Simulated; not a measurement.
## La on V(100): change of the work function

Aim: the work function of V(100) at several coverages of La (hollow site), and the dipole that each adsorbate carries.

Calculated with an electronic-structure code; plane-wave DFT, PBE, built-in PAW, in the first sound run; inputs show where later runs differ.

## Step 1: The structure

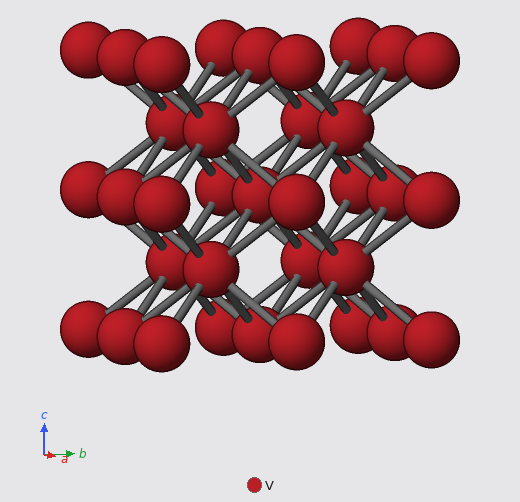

Start, viewed from the side, with the c axis up; vanadium red. 2×2×1 cells are drawn. Some periodic images of atoms are drawn too.

The cell holds 5 atoms: 5 V. Its edges and angles: a = 3.020 Å, b = 3.020 Å, c = 24.040 Å, α = 90.0°, β = 90.0°, γ = 90.0°. Vacuum lies along c.

## Step 2: The clean slab

The bare slab comes first, as the zero from which every change is counted. The two lowest layers are held at bulk places and the upper ones relax. The dipole correction removes the false field that a one-sided slab makes across the periodic vacuum, so each face gets a flat vacuum level of its own.

The input, input.yaml:

```yaml
crystal:
  lattice:
    - [3.02, 0.0, 0.0]
    - [0.0, 3.02, 0.0]
    - [0.0, 0.0, 24.04]
  atoms:
    - { symbol: V, position: [0.0, 0.0, 0.3743760399] }
    - { symbol: V, position: [0.5, 0.5, 0.43718802] }
    - { symbol: V, position: [0.0, 0.0, 0.5] }
    - { symbol: V, position: [0.5, 0.5, 0.56281198] }
    - { symbol: V, position: [0.0, 0.0, 0.6256239601] }
kpoints:
  mp_grid: { grid: [10, 10, 1] }
hamiltonian:
  xc: pbe
scf:
  occupations: { method: fermi_dirac, width: 0.1 }
  convergence: { dr2_threshold: 1.0e-08 }
efield:
  axis: 3
  dipole_correction: true
  ramp_position: 0.97
  ramp_width: 0.06
relax:
  f_tol: 0.02
  max_steps: 60
  constraints: [{ sites: [0, 1] }]
output:
  write_potential: true
  write_density: true
  volumetric_format: npy
```

Started as:

```console
$ dft run input.yaml --threads 4 --pin off --max-ram 12288MiB --backend cpu --events-out ev --progress --plain --runs-dir out
```

Numbers of over 12 decimals in the logs are rounded to 6 here.

The log of the run:

```text
Engine: dft, aarch64-unknown-linux-gnu
Pseudopotentials: kind: paw
Pseudopotential: V, paw, valence charge 13, recommended cutoff 420 eV (normal), V.paw
Functional definition: PBE
  parameter kappa = 0.804
  parameter beta = 0.066725
  exchange = pbe_x(kappa = kappa, mu = beta*pi^2/3)
  correlation = pbe_c(beta = beta)
Crystal: 5 atoms, lattice volume = 219.254 Å³
Basis set: ecut = 420 eV, 4241 PW (Γ), exchange–correlation on 48×48×324 points (8 copies of the dense FFT grid, shifted against one another)
Bands: 39, of which v1, the nominal top of the filled ones, is band 33 counted from 1 (32 counted from 0)
Symmetry: 8 space group operations
k-points: 21 of 100
Non-local potential: V, projectors of the file, l = 0: 3, l = 1: 2, l = 2: 3, l = 3: 1
PAW form: soft (Blöchl's): semilocal exchange-correlation on the pseudo side does not see the compensation charge
PAW one-centre angular grid: V, 590 points (default); XC on 64 Gauss nodes
Initial density: superposition of atomic densities (neutral atoms: chi_scale 0, normalization atom), corrected by the library's trained network
Initial wavefunctions: pseudopotential atomic-orbital guess
Functional: x = pbe(κ = 0.804, μ = 0.219515), c = pbe(β = 0.066725)
SCF iter   1: F=—  HF=-14559.130738 eV  |F-HF|=—  |Δ(HF+E_count)|=         —  Δρ=6.90e-3  dr2=9.49e-2  ethr=1.77e-3  p=0.000 e·Å  D=2.72e-13 V/Å  ΔV_dip=-0.00 eV  dr2_dipole=1.01e-6  V_vac-E_F(+/−)=3.85/3.85 eV  ⟨swp⟩=7.8  Hψ=3439  notcnv=0
efield: sawtooth ramp at fractional position 0.9700 (set: `efield.ramp_position`, or a place that a band, a saddle search or an elastic batch's reference lends), width 0.0600; the density the first Hamiltonian is built on has a dipole p = 0.000 e·Å; the dipole correction subtracts the counter field D = 2.72e-13 V/Å, which shifts the + side's vacuum level by -0.00 eV against the − side's; the planar-averaged density in the ramp window peaks in size at 2.6e-5 e/Å³
preconditioner: auto → LDOS  [metal: Δε(μ)=0.024 eV  Ē_g=2.393 eV  σ=0.100 eV  W_gap=0.06  n_scr=44 (ndim 8)  ℏωp=12.5 eV  f_vac=0.599  D(μ)=7.81/eV (n_scr^D=62)  β→1.0]
SCF iter   2: F=—  HF=-14559.130802 eV  |F-HF|=—  |Δ(HF+E_count)|=   6.33e-5  Δρ=4.89e-3  dr2=4.38e-2  ethr=1.46e-4  p=-0.000 e·Å  D=-2.65e-5 V/Å  ΔV_dip=0.00 eV  dr2_dipole=1.05e-6  V_vac-E_F(+/−)=3.78/3.78 eV  ⟨swp⟩=3.0  Hψ=1998  notcnv=0
SCF iter   3: F=—  HF=-14559.124895 eV  |F-HF|=—  |Δ(HF+E_count)|=   5.91e-3  Δρ=1.30e-3  dr2=6.98e-3  ethr=6.74e-5  p=-0.000 e·Å  D=-1.39e-5 V/Å  ΔV_dip=0.00 eV  dr2_dipole=1.50e-7  V_vac-E_F(+/−)=3.79/3.79 eV  ⟨swp⟩=2.0  Hψ=1175  notcnv=0
SCF iter   4: F=—  HF=-14559.124922 eV  |F-HF|=—  |Δ(HF+E_count)|=   2.75e-5  Δρ=3.34e-4  dr2=2.82e-4  ethr=1.07e-5  p=-0.000 e·Å  D=-3.69e-6 V/Å  ΔV_dip=0.00 eV  dr2_dipole=4.47e-10  V_vac-E_F(+/−)=3.81/3.81 eV  ⟨swp⟩=1.8  Hψ=903  notcnv=0
SCF iter   5: F=—  HF=-14559.124934 eV  |F-HF|=—  |Δ(HF+E_count)|=   1.17e-5  Δρ=9.96e-5  dr2=7.09e-5  ethr=4.35e-7  p=-0.000 e·Å  D=-3.11e-6 V/Å  ΔV_dip=0.00 eV  dr2_dipole=8.30e-12  V_vac-E_F(+/−)=3.82/3.82 eV  ⟨swp⟩=2.6  Hψ=1424  notcnv=0
SCF iter   6: F=—  HF=-14559.124981 eV  |F-HF|=—  |Δ(HF+E_count)|=   4.66e-5  Δρ=6.07e-5  dr2=1.89e-5  ethr=1.09e-7  p=-0.000 e·Å  D=-1.04e-6 V/Å  ΔV_dip=0.00 eV  dr2_dipole=2.59e-12  V_vac-E_F(+/−)=3.83/3.83 eV  ⟨swp⟩=2.1  Hψ=1071  notcnv=0
SCF iter   7: F=—  HF=-14559.124982 eV  |F-HF|=—  |Δ(HF+E_count)|=   1.22e-6  Δρ=1.52e-5  dr2=1.58e-6  ethr=2.91e-8  p=-0.000 e·Å  D=-4.22e-7 V/Å  ΔV_dip=0.00 eV  dr2_dipole=7.08e-11  V_vac-E_F(+/−)=3.84/3.84 eV  ⟨swp⟩=2.1  Hψ=1086  notcnv=0
SCF iter   8: F=—  HF=-14559.125131 eV  |F-HF|=—  |Δ(HF+E_count)|=   1.50e-4  Δρ=1.20e-5  dr2=3.21e-7  ethr=2.43e-9  p=0.000 e·Å  D=1.34e-8 V/Å  ΔV_dip=-0.00 eV  dr2_dipole=1.20e-11  V_vac-E_F(+/−)=3.84/3.84 eV  ⟨swp⟩=2.5  Hψ=1301  notcnv=0
SCF iter   9: F=—  HF=-14559.125131 eV  |F-HF|=—  |Δ(HF+E_count)|=   1.15e-8  Δρ=2.94e-6  dr2=2.82e-8  ethr=4.94e-10  p=0.000 e·Å  D=2.16e-8 V/Å  ΔV_dip=-0.00 eV  dr2_dipole=4.52e-13  V_vac-E_F(+/−)=3.84/3.84 eV  ⟨swp⟩=2.8  Hψ=1579  notcnv=0
SCF iter  10: F=-14559.125131 eV  HF=-14559.125131 eV  |F-HF|=2.75e-9  |Δ(HF+E_count)|=   3.78e-8  Δρ=1.17e-6  dr2=4.41e-9  ethr=1.54e-11  p=0.000 e·Å  D=2.81e-10 V/Å  ΔV_dip=-0.00 eV  dr2_dipole=1.50e-12  V_vac-E_F(+/−)=3.84/3.84 eV  ⟨swp⟩=10.0  Hψ=5429  notcnv=0
SCF 1 converged in 10 iterations: F = -14559.125131 eV  dr2 = 4.41e-9
  greatest PAW one-centre occupation: 1.000 electrons in one spin orbital (limit 2), on the V atom at site 3 (counted from 0), in its partial waves of l = 0
relax step   1: F+E_penalty+E_count = -14559.12513144 eV  Δ(F+E_penalty+E_count) = +0.000e0 eV  max|allowed force component| = 1.202e0 eV/Å  Δτ_max = 0.0000 Å  (10 SCF iters, accepted)
Initial density: handed on by an earlier stage of this run
Initial wavefunctions: those handed on with the density
SCF iter   1: F=—  HF=-14559.441179 eV  |F-HF|=—  |Δ(HF+E_count)|=         —  Δρ=2.35e-2  dr2=3.48e0  ethr=3.10e-3  p=-0.000 e·Å  D=-2.09e-7 V/Å  ΔV_dip=0.00 eV  dr2_dipole=1.40e-3  V_vac-E_F(+/−)=3.91/3.91 eV  ⟨swp⟩=4.0  Hψ=2039  notcnv=0
efield: sawtooth ramp at fractional position 0.9700 (set: `efield.ramp_position`, or a place that a band, a saddle search or an elastic batch's reference lends), width 0.0600; the density the first Hamiltonian is built on has a dipole p = -0.000 e·Å; the dipole correction subtracts the counter field D = -2.09e-7 V/Å, which shifts the + side's vacuum level by +0.00 eV against the − side's; the planar-averaged density in the ramp window peaks in size at 4.3e-6 e/Å³
preconditioner: auto → LDOS  [metal: Δε(μ)=0.058 eV  Ē_g=2.550 eV  σ=0.100 eV  W_gap=0.14  n_scr=44 (ndim 8)  ℏωp=12.5 eV  f_vac=0.606  D(μ)=6.22/eV (n_scr^D=44)  β→1.0]
SCF iter   2: F=—  HF=-14559.425719 eV  |F-HF|=—  |Δ(HF+E_count)|=   1.55e-2  Δρ=2.54e-2  dr2=4.36e0  ethr=3.10e-3  p=0.031 e·Å  D=2.54e-2 V/Å  ΔV_dip=-0.61 eV  dr2_dipole=6.38e-1  V_vac-E_F(+/−)=3.26/3.87 eV  ⟨swp⟩=2.7  Hψ=1367  notcnv=0
SCF iter   3: F=—  HF=-14559.274074 eV  |F-HF|=—  |Δ(HF+E_count)|=   1.52e-1  Δρ=2.16e-3  dr2=3.70e-2  ethr=3.10e-3  p=0.011 e·Å  D=9.08e-3 V/Å  ΔV_dip=-0.22 eV  dr2_dipole=1.36e-2  V_vac-E_F(+/−)=3.64/3.86 eV  ⟨swp⟩=2.1  Hψ=1156  notcnv=0
SCF iter   4: F=—  HF=-14559.273724 eV  |F-HF|=—  |Δ(HF+E_count)|=   3.50e-4  Δρ=1.82e-3  dr2=1.94e-2  ethr=5.69e-5  p=0.008 e·Å  D=6.58e-3 V/Å  ΔV_dip=-0.16 eV  dr2_dipole=5.61e-3  V_vac-E_F(+/−)=3.69/3.85 eV  ⟨swp⟩=3.0  Hψ=1589  notcnv=0
[...]
SCF iter   6: F=—  HF=-14559.285840 eV  |F-HF|=—  |Δ(HF+E_count)|=   5.20e-7  Δρ=1.10e-4  dr2=4.22e-5  ethr=3.16e-7  p=0.007 e·Å  D=5.42e-3 V/Å  ΔV_dip=-0.13 eV  dr2_dipole=2.68e-6  V_vac-E_F(+/−)=3.70/3.83 eV  ⟨swp⟩=2.0  Hψ=1079  notcnv=0
SCF iter   7: F=—  HF=-14559.285838 eV  |F-HF|=—  |Δ(HF+E_count)|=   2.25e-6  Δρ=2.27e-5  dr2=2.46e-6  ethr=6.49e-8  p=0.006 e·Å  D=5.27e-3 V/Å  ΔV_dip=-0.13 eV  dr2_dipole=1.10e-7  V_vac-E_F(+/−)=3.71/3.83 eV  ⟨swp⟩=2.0  Hψ=1051  notcnv=0
SCF iter   8: F=—  HF=-14559.285997 eV  |F-HF|=—  |Δ(HF+E_count)|=   1.59e-4  Δρ=1.15e-5  dr2=5.36e-7  ethr=3.79e-9  p=0.006 e·Å  D=5.13e-3 V/Å  ΔV_dip=-0.12 eV  dr2_dipole=3.49e-9  V_vac-E_F(+/−)=3.71/3.83 eV  ⟨swp⟩=2.2  Hψ=1172  notcnv=0
SCF iter   9: F=—  HF=-14559.285997 eV  |F-HF|=—  |Δ(HF+E_count)|=   5.58e-8  Δρ=4.81e-6  dr2=7.86e-8  ethr=8.25e-10  p=0.006 e·Å  D=5.08e-3 V/Å  ΔV_dip=-0.12 eV  dr2_dipole=2.75e-9  V_vac-E_F(+/−)=3.71/3.83 eV  ⟨swp⟩=2.1  Hψ=1134  notcnv=0
SCF iter  10: F=—  HF=-14559.285997 eV  |F-HF|=—  |Δ(HF+E_count)|=   7.16e-9  Δρ=2.23e-6  dr2=2.04e-8  ethr=1.21e-10  p=0.006 e·Å  D=5.06e-3 V/Å  ΔV_dip=-0.12 eV  dr2_dipole=2.37e-10  V_vac-E_F(+/−)=3.71/3.83 eV  ⟨swp⟩=2.3  Hψ=1188  notcnv=0
SCF iter  11: F=-14559.285997 eV  HF=-14559.285997 eV  |F-HF|=3.62e-10  |Δ(HF+E_count)|=   2.52e-9  Δρ=4.00e-7  dr2=7.10e-10  ethr=1.54e-11  p=0.006 e·Å  D=5.06e-3 V/Å  ΔV_dip=-0.12 eV  dr2_dipole=2.38e-10  V_vac-E_F(+/−)=3.71/3.83 eV  ⟨swp⟩=9.5  Hψ=5249  notcnv=0
SCF 3 converged in 11 iterations: F = -14559.285997 eV  dr2 = 7.10e-10
relax step   3: F+E_penalty+E_count = -14559.28599706 eV  Δ(F+E_penalty+E_count) = -1.296e-2 eV  max|allowed force component| = 3.842e-2 eV/Å  Δτ_max = 0.0751 Å  (11 SCF iters, accepted)
SCF iter   1: F=—  HF=-14559.286344 eV  |F-HF|=—  |Δ(HF+E_count)|=         —  Δρ=1.15e-3  dr2=1.20e-2  ethr=7.85e-5  p=0.006 e·Å  D=5.06e-3 V/Å  ΔV_dip=-0.12 eV  dr2_dipole=6.20e-4  V_vac-E_F(+/−)=3.71/3.83 eV  ⟨swp⟩=2.0  Hψ=1375  notcnv=0
efield: sawtooth ramp at fractional position 0.9700 (set: `efield.ramp_position`, or a place that a band, a saddle search or an elastic batch's reference lends), width 0.0600; the density the first Hamiltonian is built on has a dipole p = 0.006 e·Å; the dipole correction subtracts the counter field D = 5.06e-3 V/Å, which shifts the + side's vacuum level by -0.12 eV against the − side's; the planar-averaged density in the ramp window peaks in size at 4.9e-6 e/Å³
preconditioner: auto → LDOS  [metal: Δε(μ)=0.023 eV  Ē_g=2.496 eV  σ=0.100 eV  W_gap=0.06  n_scr=44 (ndim 8)  ℏωp=12.5 eV  f_vac=0.609  D(μ)=6.61/eV (n_scr^D=52)  β→1.0]
SCF iter   2: F=—  HF=-14559.286181 eV  |F-HF|=—  |Δ(HF+E_count)|=   1.63e-4  Δρ=1.03e-3  dr2=8.02e-3  ethr=1.85e-5  p=0.005 e·Å  D=4.44e-3 V/Å  ΔV_dip=-0.11 eV  dr2_dipole=4.34e-4  V_vac-E_F(+/−)=3.73/3.83 eV  ⟨swp⟩=1.2  Hψ=993  notcnv=0
SCF iter   3: F=—  HF=-14559.285985 eV  |F-HF|=—  |Δ(HF+E_count)|=   1.96e-4  Δρ=9.61e-5  dr2=3.07e-5  ethr=1.23e-5  p=0.006 e·Å  D=4.83e-3 V/Å  ΔV_dip=-0.12 eV  dr2_dipole=1.43e-6  V_vac-E_F(+/−)=3.72/3.83 eV  ⟨swp⟩=2.0  Hψ=887  notcnv=0
SCF iter   4: F=—  HF=-14559.285974 eV  |F-HF|=—  |Δ(HF+E_count)|=   1.16e-5  Δρ=4.43e-5  dr2=9.08e-6  ethr=4.73e-8  p=0.006 e·Å  D=4.91e-3 V/Å  ΔV_dip=-0.12 eV  dr2_dipole=2.32e-6  V_vac-E_F(+/−)=3.71/3.83 eV  ⟨swp⟩=3.0  Hψ=1491  notcnv=0
SCF iter   5: F=—  HF=-14559.286112 eV  |F-HF|=—  |Δ(HF+E_count)|=   1.38e-4  Δρ=1.58e-5  dr2=1.28e-6  ethr=1.40e-8  p=0.006 e·Å  D=4.95e-3 V/Å  ΔV_dip=-0.12 eV  dr2_dipole=2.46e-7  V_vac-E_F(+/−)=3.71/3.83 eV  ⟨swp⟩=1.8  Hψ=895  notcnv=0
SCF iter   6: F=—  HF=-14559.286112 eV  |F-HF|=—  |Δ(HF+E_count)|=   2.02e-7  Δρ=2.32e-6  dr2=3.74e-8  ethr=1.96e-9  p=0.006 e·Å  D=4.99e-3 V/Å  ΔV_dip=-0.12 eV  dr2_dipole=9.97e-9  V_vac-E_F(+/−)=3.71/3.83 eV  ⟨swp⟩=2.0  Hψ=1046  notcnv=0
SCF iter   7: F=-14559.286112 eV  HF=-14559.286112 eV  |F-HF|=2.26e-9  |Δ(HF+E_count)|=   1.89e-8  Δρ=1.68e-6  dr2=8.00e-9  ethr=1.54e-11  p=0.006 e·Å  D=5.00e-3 V/Å  ΔV_dip=-0.12 eV  dr2_dipole=1.79e-10  V_vac-E_F(+/−)=3.71/3.83 eV  ⟨swp⟩=10.6  Hψ=5846  notcnv=0
SCF 4 converged in 7 iterations: F = -14559.286112 eV  dr2 = 8.00e-9
relax step   4: F+E_penalty+E_count = -14559.28611194 eV  Δ(F+E_penalty+E_count) = -1.149e-4 eV  max|allowed force component| = 5.398e-3 eV/Å  Δτ_max = 0.0083 Å  (7 SCF iters, accepted)
NSCF: frozen V_eff on 21 k-points
the band table was solved once a step of the walk had ended and its energy, with any forces and stress, was formed, with the checks that follow a solve (3658 applications of the Hamiltonian). They found nothing against the state; the energy, forces and stress were not computed again (output.eigenvalues in the input reference)
WARN: The output density's exchange-correlation potential varies sharply where the density is thin. Do not read a vacuum level from v_tot or v_xc, or from such a field of the output density. On a cell that repeats whose density bears no net charge and no dipole along the vacuum's axis use v_es (v_loc + v_h of the components); under efield.dipole_correction with no amplitude use v_es + v_field, which holds any externa [...]
SCF converged after 7 iterations
Free energy (F): -14559.286112 eV
Harris-Foulkes:  -14559.286112 eV  (|F-HF|=2.26e-9)
Internal energy: -14559.060993 eV  (E = F + TS)
E sigma→0 (E₀):  -14559.173552 eV
Entropy (-TS):   -0.225119 eV (-45.024 meV/atom)
Fermi energy:    2.667795 eV
Dipole field:    D = 0.005022 V/Å  (p = 0.006085 e·Å, saw-weighted, corrected)
Work function:   Φ+ = 3.7120 eV   Φ− = 3.8327 eV
Levels:          The Fermi level and band energies are counted from a zero that moves with the ramp; work functions are not
--- Per-component energies (eV) ---
  E_band       = -1636.382248
  E_kinetic    = 1673.473784
  E_local      = -86789.083057  (includes V_loc(G=0)·N_el)
  E_nonlocal   = -223.906236
  E_hartree    = 42756.852484
  E_xc         = -647.392401
  E_vxc        = -820.252230  (∫ρ·V_xc dr)
  E_paw        = -5564.663105  (= ΣΔE_a)
  E_vpaw       = -990.332070  (= ΣTr[D̂ρ^β])
  E_aug_tail   = 0.001344  (compensation charges beyond the density's cutoff)
  E_efield     = 0.000015  (sawtooth field / dipole correction)
  E_vefield    = 0.022072  (∫n·V_field dr)
  E_ewald      = 34235.656179
  E_smearing   = -0.225119  (= −TS)
  E_closure    = -0.000000  (closes the sum)
  Σ components = -14559.286112   (vs F -14559.286112, Δ=0.00e0)
--- Forces (eV/Å), atoms counted from 1 ---
  atom   1  V      0.00000000    -0.00000000     1.20157756
  atom   2  V     -0.00000000    -0.00000000    -1.19869953
  atom   3  V      0.00000000     0.00000000     0.00337291
  atom   4  V     -0.00000000    -0.00000000    -0.00539850
  atom   5  V     -0.00000000    -0.00000000    -0.00085125
  max |Σ_I F_I| component: 1.19e-6 eV/Å
--- Band table (eV; the first three rows and the last of 21) ---
  k-point 0: bands = [... 29 lower, 2.7642, 2.8428, 2.9122, 2.9122, 3.0681, 3.0681, 3.2996, 3.2996, ... 2 higher]
  k-point 1: bands = [... 29 lower, 2.5646, 2.6944, 2.7328, 2.9308, 3.0028, 3.1290, 3.1398, 3.3825, ... 2 higher]
  k-point 2: bands = [... 29 lower, 2.2792, 2.3324, 2.5723, 2.7740, 2.9732, 2.9891, 3.4621, 3.7544, ... 2 higher]
  k-point 20: bands = [... 29 lower, 1.7035, 1.7035, 2.4436, 2.4436, 4.1965, 4.2300, 4.3782, 4.3782, ... 2 higher]
--- Relaxed structure (4 steps of the walk, 4 accepted, 0 SCFs on fresh bases) ---
  F+E_penalty+E_count = -14559.28611194 eV   max|allowed force component| = 5.398e-3 eV/Å
  atoms:
    - { symbol: V, position: [0.0, 0.0, 0.3743760399] }
    - { symbol: V, position: [0.500000, 0.500000, 0.437188] }
    - { symbol: V, position: [-2.8622580214645388e-18, 0, 0.498149] }
    - { symbol: V, position: [0.500000, 0.500000, 0.561616] }
    - { symbol: V, position: [-1.7008497573373328e-17, 0.0, 0.614627] }
```

Elapsed: 18 s, on 4 threads of Arm Neoverse V1, shared host; peak memory 0.58 GiB.

This run has no spin polarisation, although V can carry a moment.

Relaxation path:

```
step  energy less that of the first step (eV)  largest force component (eV/Å)
   1                                   0.0000                          1.2016
   2                                  -0.1479                          0.3530
   3                                  -0.1609                          0.0384
   4                                  -0.1610                          0.0054
```

The run keeps the 8 symmetry operations that it works with, so distortions that break them were not tested.

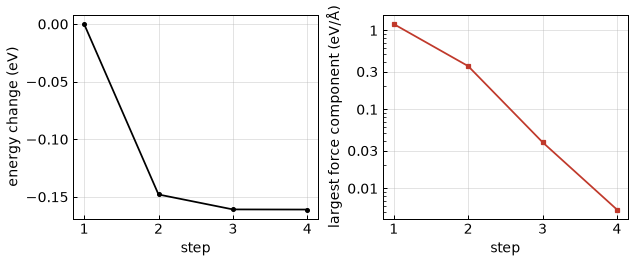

Energy and largest force along the relaxation.

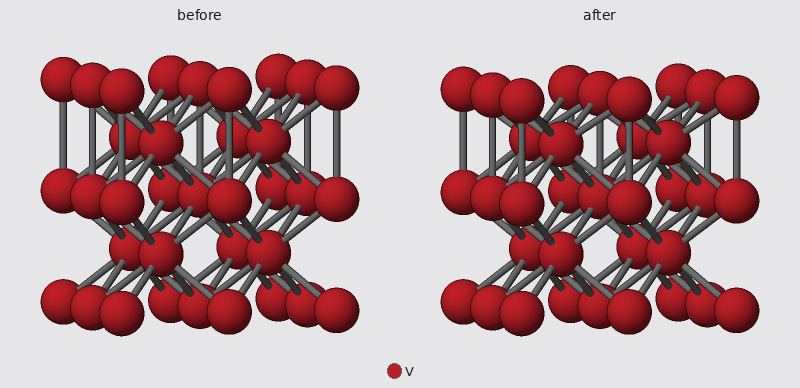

The structure before and after the relaxation, drawn at the same scale.

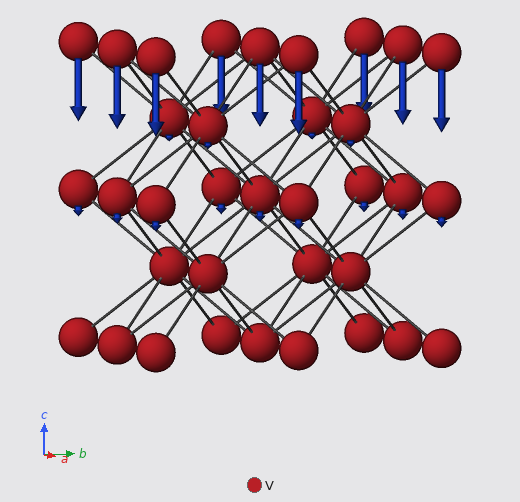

Displacements in the relaxation, exaggerated; the longest in the cell stands for 0.26 Å. 2×2×1 cells are drawn. Some periodic images of atoms are drawn too.

The atoms that moved most (Å):

```
atom     dx     dy      dz  length
  V5  0.000  0.000  -0.264   0.264
  V3  0.000  0.000  -0.044   0.044
  V4  0.000  0.000  -0.029   0.029
```

This step gave:

* energy at zero smearing: -14559.1736 eV
* work function, upper face: 3.712 eV
* work function, lower face: 3.833 eV
* dipole along the normal: 0.006085 e·Å
* step between the vacuum levels: -0.1207 eV

Running mean over 1.51 Å of the planar mean; the ramp of the sawtooth is left out. Electron's electrostatic potential energy less the Fermi level against z:

```
z (Å)  electron's electrostatic potential energy less the Fermi level (eV)
    4                                                                 3.83
    6                                                                 3.75
    8                                                                -1.26
   10                                                                -7.82
   12                                                                -7.94
   14                                                                -9.45
   16                                                                0.380
   18                                                                 3.67
   20                                                                 3.71
```

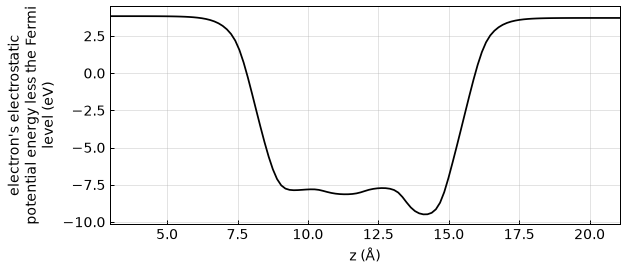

Electron's electrostatic potential energy less the Fermi level, plotted against z.

The relaxation took 4 steps and lowered the energy by 0.16 eV; the largest force on the free atoms ends at 0.0054 eV/Å.

The work function of the upper face is 3.71 eV.

(Continued in part 2 of 6.)

[Logs are printed without paths, hosts, clocks, repeated set-up lines and the standing remarks that a program may print on its own settings, such as how far it seeks lower states.]

[Hosts, paths, dates, database ids (printed as entryN), source tags and the programs' standing remarks are cut or masked in the printed files.]

[Maps of the electrostatic potential energy from the program leave out the sawtooth potential of an applied field or a dipole correction, so their vacuum need not be flat; planar profiles and work functions include it.]
